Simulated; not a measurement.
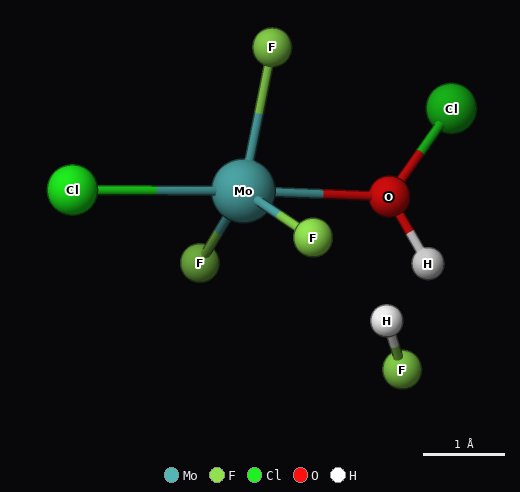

This is the input geometry for a relaxation of MoH₂OCl₂F₄. A ball-and-stick model, seen at a tilt.

The run was meant to prepare an end point of a later path (reaction) calculation, from a guessed geometry; whether the relaxed structure still is that end point isn't judged here.

Level of theory: RHF/def2-SVP.

Input file:
```yaml
crystal:
  periodic: [false, false, false]
  atoms:
    - { symbol: Mo, position_ang: [0.008152, 0.257521, -0.201484] }
    - { symbol: F, position_ang: [0.746823, -0.880077, 2.46471] }
    - { symbol: F, position_ang: [1.669126, 0.475861, 0.691952] }
    - { symbol: Cl, position_ang: [-0.218723, 2.547039, -0.679856] }
    - { symbol: F, position_ang: [-1.671225, 0.093637, 0.427132] }
    - { symbol: Cl, position_ang: [0.021895, -3.005017, -0.665099] }
    - { symbol: F, position_ang: [0.694829, -0.258155, -1.827488] }
    - { symbol: O, position_ang: [0.282105, -1.631137, 0.273847] }
    - { symbol: H, position_ang: [0.359837, -1.883789, 1.202115] }
    - { symbol: H, position_ang: [1.333681, -0.474783, 1.877071] }
basis:
  gaussian: { orbitals: def2-SVP }
hamiltonian:
  xc: hf
relax:
  f_tol: 0.03
  max_steps: 50
```

Launched with:
```bash
dft run input.yaml --threads 4 --pin off --max-ram 5120MiB --backend cpu --events-out ev --progress --plain --runs-dir out
```

What does the optimiser find from here?

Answer. The largest move after the best rigid fit is that of F2, 0.97 Å. By element the largest moves are F 0.97 Å, Cl 0.53 Å, H 0.41 Å, Mo 0.29 Å, O 0.18 Å. Among the contacts that change: Mo1–F2 2.991 → 3.768 Å, Mo1–H10 2.572 → 3.243 Å, Mo1–O8 1.967 → 2.226 Å, Mo1–F7 1.839 → 1.806 Å. Bond angles that change, for instance: F3–Mo1–F5 131.5° → 107.8°, F5–Mo1–F7 129.2° → 141.5°, F3–Mo1–F7 97.0° → 106.7°. After 12 accepted moves (14 points after the start) the energy has fallen by 80.8 kJ/mol. Largest force component: 3.6 eV/Å at the start, 0.012 eV/Å at the end. The line search rejected the trial steps at points 11, 13 of the run, counted from 0.

Step by step:

| step | E − E(0), kJ/mol | largest force component, eV/Å | note |
| --- | --- | --- | --- |
| 0 | 0.00 | 3.6149 |  |
| 1 | -46.23 | 1.7024 |  |
| 2 | -53.64 | 1.1432 |  |
| 3 | -66.21 | 1.2268 |  |
| 4 | -71.50 | 0.7020 |  |
| 5 | -75.40 | 0.2913 |  |
| 6 | -78.68 | 0.1698 |  |
| 7 | -79.41 | 0.8125 |  |
| 8 | -79.85 | 0.1753 |  |
| 9 | -80.54 | 0.1329 |  |
| 10 | -80.57 | 0.1169 |  |
| 11 | -80.53 | 0.2691 | rejected |
| 12 | -80.73 | 0.0407 |  |
| 13 | -80.70 | 0.0699 | rejected |
| 14 | -80.76 | 0.0116 |  |

Final geometry:

```xyz
10

Mo   -0.0926    0.4030   -0.4263
F     1.5598   -1.4001    2.4404
F     0.9705    0.6818    1.1373
Cl   -0.2711    2.6272   -1.0736
F    -1.8116    0.2287    0.0974
Cl   -0.4418   -3.1118   -0.4227
F     1.0403   -0.0849   -1.7457
O     0.1197   -1.7034    0.2612
H     0.6181   -1.8938    1.0678
H     1.5353   -0.5054    2.2271
```

The end point in the same view:

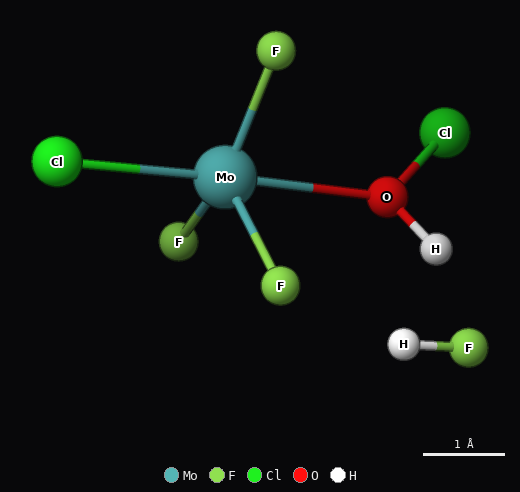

Limits of the set-up: Hartree-Fock leaves out electron correlation.

Time and hardware: the run behind this (10 atoms in its input) took 48 s on 4 threads of Arm Neoverse V2, with a peak memory of 0.49 GiB. The host was shared, so the time is rough. The program was a development build.
